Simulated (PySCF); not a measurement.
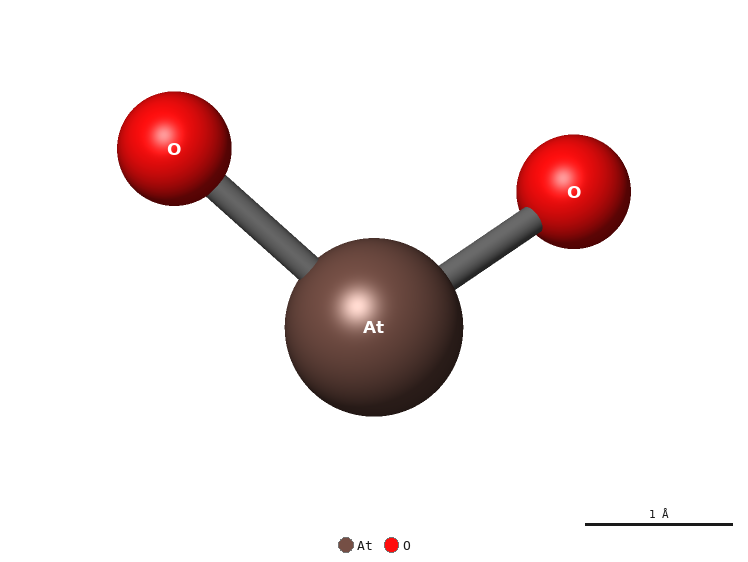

Every bond is drawn as one stick, whatever its order.

State: charge +1, singlet. The geometry was computed by an optimisation with PBE0/def2-TZVP with core potentials.

What does the picture show?

The species is AtO2(+). The point group is C2v. Coordination: 1 At bent.

More results for the same structure follow; atom numbers are the same in all pictures, views and colours differ.

Thermal motion

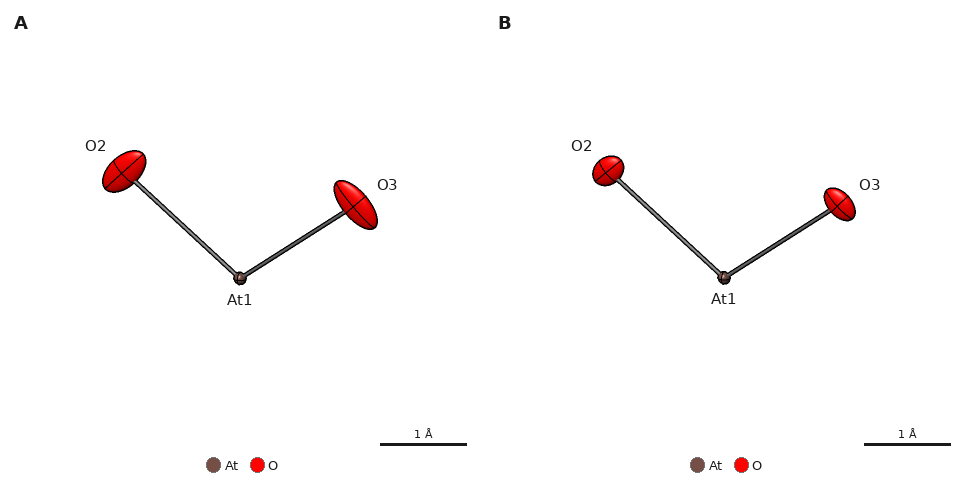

Displacement ellipsoids at the 50 % level, scaled by 3, from the internal vibrations of the free molecule (harmonic, no overall translation or rotation; no half-axis is drawn under 0.075 Å). Vibrations computed with RKS-based PBE0, At def2-TZVP with ECP60, O def2-TZVP; scalar-relativistic core potentials; density fitting (PySCF 2.14.0). One panel is for 200 K, the other for 600 K.

> Which panel is for 600 K?

A.

> How much does the mean-square displacement of O2 grow, and why?

U_eq goes from 0.0012 to 0.0023 Å², a factor of 2.0. Modes below kT (417 cm⁻¹ at 600 K) grow about in proportion to T, and the lowest lies at 276 cm⁻¹; the mean-square amplitude of a mode is its zero-point value times coth(ħω/2kT), which comes close to 1 only above about 3kT.

Charges

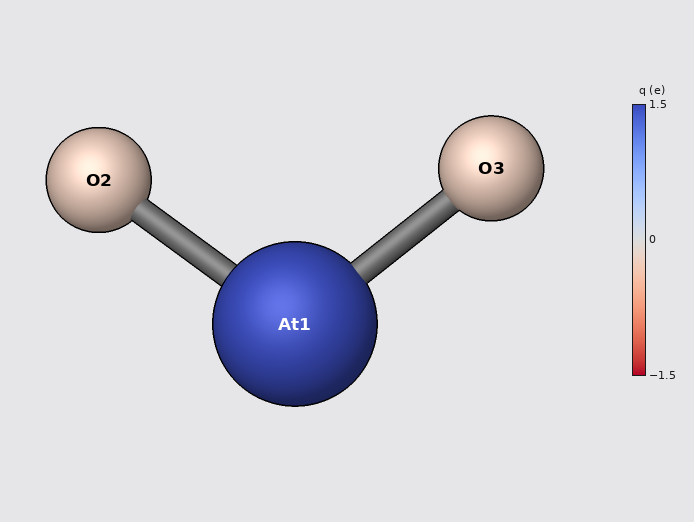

Atoms are coloured by their atomic polar tensor charges. Level of theory: RKS-based PBE0, At def2-TZVP with ECP60, O def2-TZVP; scalar-relativistic core potentials; density fitting (PySCF 2.14.0).

Give the atomic polar tensor charges atom by atom.

```tsv
atom	value (e)
At1	1.48
O2	−0.24
O3	−0.24
```

Vibrations

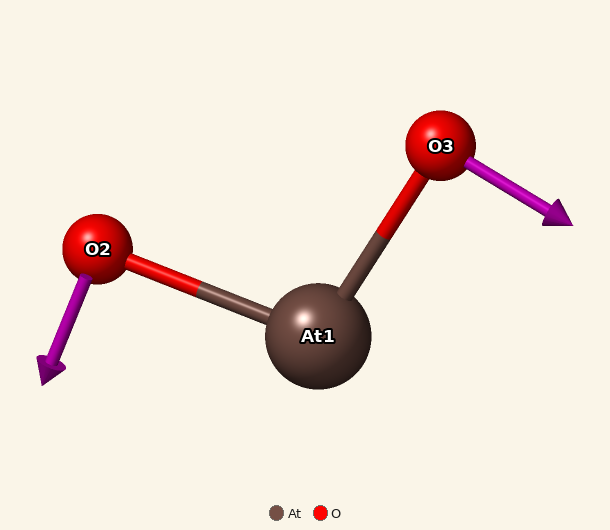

The arrows show one normal mode. Harmonic vibrations computed with RKS-based PBE0, At def2-TZVP with ECP60, O def2-TZVP; scalar-relativistic core potentials; density fitting (PySCF 2.14.0) at a stationary point of the same level.

> What kind of motion is it?

Mostly O–At–O bending.

> Estimate its harmonic wavenumber.

276 cm⁻¹, symmetry a1 in C2v, infrared intensity 9.6 km/mol; it is mode 1 of 3 counted from the lowest.

The PySCF run behind this (3 atoms in its input) needed 16 s of wall time on 4 threads (processor not recorded).
